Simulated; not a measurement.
## Geometry relaxation of BH3Cl

The run: geometry relaxation of BH3Cl, multiplicity 2. Method and program: UHF/def2-SVP.

The input holds or restrains some coordinates. It belongs to a series of runs on one base structure; here: pulled along the bonds that form and break, towards end A. Figures and captions count atoms from 1; the log counts them from 0 in places.

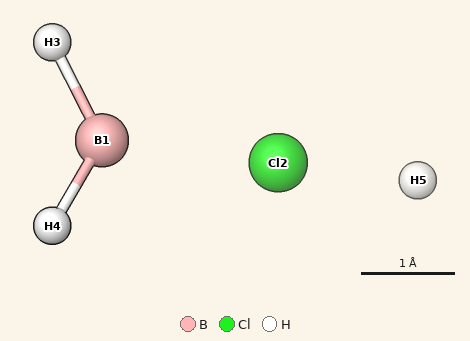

Fig. 1: The input geometry (ball-and-stick view, seen at a tilt; atoms are numbered from 1 in the order of the input).

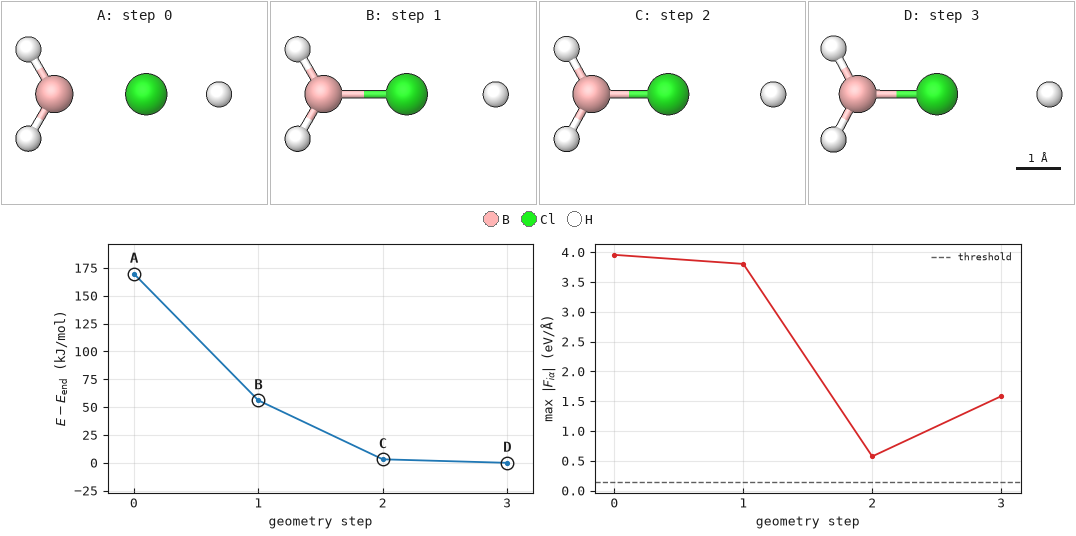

Fig. 2: Frames of the restrained relaxation (ball-and-stick view, seen on its broad side) above the curves, on which the letters mark them (the first geometry is step 0 here and step 1 in the log).

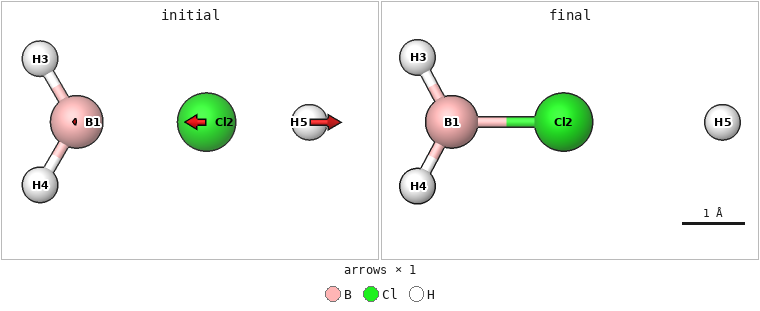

Fig. 3: Before (left) and after (right) the restrained relaxation, at one scale (ball-and-stick view, seen on its broad side). The red arrows give the displacements, at true length. H5 moves most after the best rigid fit: 0.54 Å. Largest moves by element: H 0.54 Å, Cl 0.37 Å, B 0.08 Å. Among the contacts that change: B1–Cl2 2.110 → 1.816 Å. Among the angles that change: H3–B1–H4 120.0° → 124.2°. After 3 geometry steps the energy has fallen by 169.8 kJ/mol. The largest force component goes from 4 to 1.6 eV/Å. (Atoms are counted from 1 in the order of the input.)

These pictures come from the run below.

The input:
```yaml
crystal:
  periodic: [false, false, false]
  atoms:
    - { symbol: B, position_ang: [0.0, 0.0, 0.0] }
    - { symbol: Cl, position_ang: [0.0, 0.0, 2.11] }
    - { symbol: H, position_ang: [1.0305, 0.0, -0.595] }
    - { symbol: H, position_ang: [-1.0305, 0.0, -0.595] }
    - { symbol: H, position_ang: [0.0, 0.0, 3.78] }
magnetization:
  spin_polarized: true
  initial_magnetization: 1
basis:
  gaussian: { orbitals: def2-SVP }
hamiltonian:
  xc: hf
relax:
  f_tol: 0.15
  max_steps: 25
  restrain:
    - { distance: [1, 4], at: 2.57, k: 30.0 }
    - { distance: [0, 1], at: 1.86, k: 30.0 }
```

Launched with:
```bash
dft run input.yaml --threads 1 --pin off --max-ram 2048MiB --backend cpu --events-out ev --progress --plain --runs-dir out
```

Log:
```
The last accepted step is kept in [file] (removed where the run ends without a failure and the disk answers)
Engine: dft, aarch64-unknown-linux-gnu
Functional definition: HF
  exchange = exact_x
  correlation = 0
500 factors; integrals over basis functions are off by at most 3.9e-4 eV
mean field evaluation 1: about -13213.3909 eV, gradient 9.5e0 eV
mean field evaluation 2: about -13213.4511 eV, gradient 9.5e0 eV
mean field evaluation 4: about -13214.7018 eV, gradient 2.1e0 eV
mean field evaluation 8: about -13214.7877 eV, gradient 1.1e-3 eV
mean field -13214.78773568 eV, -485.6344919815 hartree, gradient 2.6e-5 eV, S^2 0.799849; 0 other end points of the search recorded, 0 dependent functions left out
the calculation of the forces begins
reference -13214.78773568 eV, -485.6344919815 hartree; 13, 12 occupied and 34, 35 virtual orbitals, 500 factors
relax step   1: F+E_penalty+E_count = -13214.78773568 eV  Δ(F+E_penalty+E_count) = +0.000e0 eV  max|allowed force component| = 3.956e0 eV/Å  E_restraint = 13.08750000 eV  max|allowed force component, restraints' pulls added| = 3.846e1 eV/Å  Δτ_max = 0.0000 Å  (43 SCF iters, accepted)
  distance Cl 1 - H 4 = 1.6700 Å
  distance B 0 - Cl 1 = 2.1100 Å
these checks for a lower state are left out or cut short: starts, cluster_reference, orbital_swaps, neighbouring_geometries, increment
500 factors; integrals over basis functions are off by at most 4.5e-4 eV
mean field evaluation 16: about -13215.8767 eV, gradient 8.7e-1 eV
mean field -13215.96588431 eV, -485.6777881448 hartree, gradient 3.8e-5 eV, S^2 0.753539; 0 other end points of the search recorded, 0 dependent functions left out
the calculation of the forces begins
reference -13215.96588431 eV, -485.6777881448 hartree; 13, 12 occupied and 34, 35 virtual orbitals, 500 factors
relax step   2: F+E_penalty+E_count = -13215.96588431 eV  Δ(F+E_penalty+E_count) = -1.178e0 eV  max|allowed force component| = 3.804e0 eV/Å  E_restraint = 4.21567489 eV  max|allowed force component, restraints' pulls added| = 2.113e1 eV/Å  Δτ_max = 0.1950 Å  (41 SCF iters, accepted)
  distance Cl 1 - H 4 = 2.0422 Å
  distance B 0 - Cl 1 = 1.9098 Å
these checks for a lower state are left out or cut short: starts, cluster_reference, orbital_swaps, neighbouring_geometries, increment
500 factors; integrals over basis functions are off by at most 5.9e-4 eV
mean field -13216.51450327 eV, -485.6979495198 hartree, gradient 5.8e-5 eV, S^2 0.750425; 0 other end points of the search recorded, 0 dependent functions left out
the calculation of the forces begins
reference -13216.51450327 eV, -485.6979495198 hartree; 13, 12 occupied and 34, 35 virtual orbitals, 500 factors
relax step   3: F+E_penalty+E_count = -13216.51450327 eV  Δ(F+E_penalty+E_count) = -5.486e-1 eV  max|allowed force component| = 5.750e-1 eV/Å  E_restraint = 0.53352504 eV  max|allowed force component, restraints' pulls added| = 5.298e0 eV/Å  Δτ_max = 0.1949 Å  (36 SCF iters, accepted)
  distance Cl 1 - H 4 = 2.4109 Å
  distance B 0 - Cl 1 = 1.7587 Å
these checks for a lower state are left out or cut short: starts, cluster_reference, orbital_swaps, neighbouring_geometries, increment
500 factors; integrals over basis functions are off by at most 5.6e-4 eV
mean field evaluation 32: about -13216.4450 eV, gradient 2.1e0 eV
mean field -13216.54737882 eV, -485.6991576739 hartree, gradient 3.3e-5 eV, S^2 0.750229; 0 other end points of the search recorded, 0 dependent functions left out
the calculation of the forces begins
reference -13216.54737882 eV, -485.6991576739 hartree; 13, 12 occupied and 34, 35 virtual orbitals, 500 factors
relax step   4: F+E_penalty+E_count = -13216.54737882 eV  Δ(F+E_penalty+E_count) = -3.288e-2 eV  max|allowed force component| = 1.585e0 eV/Å  E_restraint = 0.03023119 eV  max|allowed force component, restraints' pulls added| = 8.954e-2 eV/Å  Δτ_max = 0.1651 Å  (36 SCF iters, accepted)
  distance Cl 1 - H 4 = 2.5809 Å
  distance B 0 - Cl 1 = 1.8164 Å
500 factors; integrals over basis functions are off by at most 5.6e-4 eV
mean field -13216.54737882 eV, -485.6991576739 hartree, gradient 3.3e-5 eV, S^2 0.750229; 1 other end points of the search recorded, 0 dependent functions left out
the calculation of the forces begins
reference -13216.54737882 eV, -485.6991576739 hartree; 13, 12 occupied and 34, 35 virtual orbitals, 500 factors
Total energy: -13216.54737882 eV, -485.6991576739 hartree
Atom 0 at    -0.000000    -0.000000    -0.080189 Å, force    -0.000000    -0.000000     1.216986 eV/Å
Atom 1 at    -0.000000     0.000000     1.736260 Å, force     0.000000     0.000000    -1.584714 eV/Å
Atom 2 at     1.051434    -0.000000    -0.636613 Å, force     0.020680     0.000000     0.024483 eV/Å
Atom 3 at    -1.051434    -0.000000    -0.636613 Å, force    -0.020680     0.000000     0.024483 eV/Å
Atom 4 at     0.000000    -0.000000     4.317156 Å, force     0.000000    -0.000000     0.318762 eV/Å
Dipole moment:     0.000000    -0.000000    -0.277033 e Å
```

Trajectory as extended XYZ (Å, eV, eV/Å), 4 frames, from step=1 to step=4:
```
5
Properties=species:S:1:pos:R:3:forces:R:3 step=1 energy=-13214.78774
B     0.0000    0.0000    0.0000    0.0000   0.0000   1.5255
Cl    0.0000    0.0000    2.1100    0.0000   0.0000  -3.9561
H     1.0305    0.0000   -0.5950    0.2498   0.0000   0.4579
H    -1.0305    0.0000   -0.5950   -0.2498   0.0000   0.4579
H     0.0000    0.0000    3.7800    0.0000   0.0000   1.5148
5
Properties=species:S:1:pos:R:3:forces:R:3 step=2 energy=-13215.96588
B     0.0000    0.0000    0.0052    0.0000   0.0000   1.8092
Cl    0.0000    0.0000    1.9150    0.0000   0.0000  -3.8041
H     1.0331    0.0000   -0.5887    0.1413   0.0000   0.3609
H    -1.0331    0.0000   -0.5887   -0.1413   0.0000   0.3609
H     0.0000    0.0000    3.9572    0.0000   0.0000   1.2732
5
Properties=species:S:1:pos:R:3:forces:R:3 step=3 energy=-13216.51450
B     0.0000    0.0000   -0.0176    0.0000   0.0000   0.1121
Cl    0.0000    0.0000    1.7412    0.0000   0.0000  -0.5750
H     1.0392    0.0000   -0.5878    0.1723   0.0000  -0.0309
H    -1.0392    0.0000   -0.5878   -0.1723   0.0000  -0.0309
H     0.0000    0.0000    4.1521    0.0000   0.0000   0.5246
5
Properties=species:S:1:pos:R:3:forces:R:3 step=4 energy=-13216.54738
B     0.0000    0.0000   -0.0802    0.0000   0.0000   1.2170
Cl    0.0000    0.0000    1.7363    0.0000   0.0000  -1.5847
H     1.0514    0.0000   -0.6366    0.0207   0.0000   0.0245
H    -1.0514    0.0000   -0.6366   -0.0207   0.0000   0.0245
H     0.0000    0.0000    4.3172    0.0000   0.0000   0.3188
```

Key numbers:

```json
{"quantity": "outcome", "value": "converged under the restraints of the input"}
{"quantity": "total energy", "value": "−13216.5474 eV"}
{"quantity": "mean-field energy", "value": "−13216.5474 eV"}
{"quantity": "⟨S²⟩", "value": "0.750"}
{"quantity": "largest force (length of the vector) at the end, held atoms and coordinates included", "value": "1.585 eV/Å"}
{"quantity": "hardware", "value": "1 thread of Arm Neoverse V1, 24 GiB of memory available, shared host"}
{"quantity": "wall time", "value": "2.2 s"}
{"quantity": "peak memory", "value": "0.092 GiB"}
```
